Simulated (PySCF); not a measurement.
C₇H₅F₃ (SMILES FC(F)(F)[C]1C=CC=C[CH+]1) (charge +1, doublet)

| atom | x (Å) | y (Å) | z (Å) |
| --- | --- | --- | --- |
| F | 2.6082 | -0.3372 | -1.2910 |
| C | 2.2277 | 0.0373 | -0.0776 |
| F | 2.7381 | 1.2226 | 0.1976 |
| F | 2.6753 | -0.8507 | 0.7995 |
| C | 0.7099 | 0.0680 | -0.0182 |
| C | -0.0022 | -1.1483 | -0.2937 |
| C | -1.4217 | -1.1986 | -0.2509 |
| C | -2.1221 | -0.0603 | 0.0595 |
| C | -1.4085 | 1.1501 | 0.3295 |
| C | 0.0147 | 1.2055 | 0.2888 |
| H | 0.5646 | -2.0520 | -0.5417 |
| H | -1.9334 | -2.1399 | -0.4639 |
| H | -3.2138 | -0.0610 | 0.1048 |
| H | -1.9697 | 2.0571 | 0.5752 |
| H | 0.5361 | 2.1414 | 0.5010 |

Geometry: PBE0-D3(BJ)/def2-SVP.

Computed with DFT single point, gas phase, functional wB97X (PySCF).

Question: What can the converged electron density, electron localisation function and spin density tell about the bonding?

Answer: C–F (1.32 Å): the density is about 2.5 e/Å³ at the midpoint; the ELF peaks at about 0.85 between the atoms (a shared but strongly polarised pair).
C–C (1.37 Å): ρ is about 2.2 e/Å³ halfway; the ELF peaks at about 0.95 between the atoms, as expected for a covalent bond.
C–H (1.09 Å): ρ at the midpoint is about 2 e/Å³; the ELF climbs to about 1 towards the hydrogen, as it does in any bond to H: an ordinary covalent bond to hydrogen.
C–C (1.42 Å): the density is about 2 e/Å³ at the midpoint; the ELF peaks at about 0.95 between the atoms: localised, covalent bonding.
The unpaired spin (1 electron) lies mostly on C9 (about 0.4) and C6 (about 0.4), in electrons by Hirshfeld's partition.

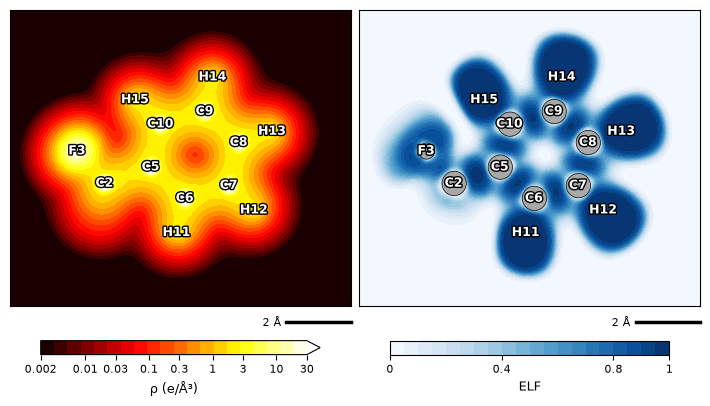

Computed electron density and electron localisation function on the plane of atoms C2, C5 and C6, in this order. Grey discs cover the atomic cores in the ELF map. 

Cost: the PySCF run behind this (15 atoms in its input) took 28 s on one thread of Arm Neoverse V2, with a peak memory of 1.2 GiB. The host was shared with other jobs.
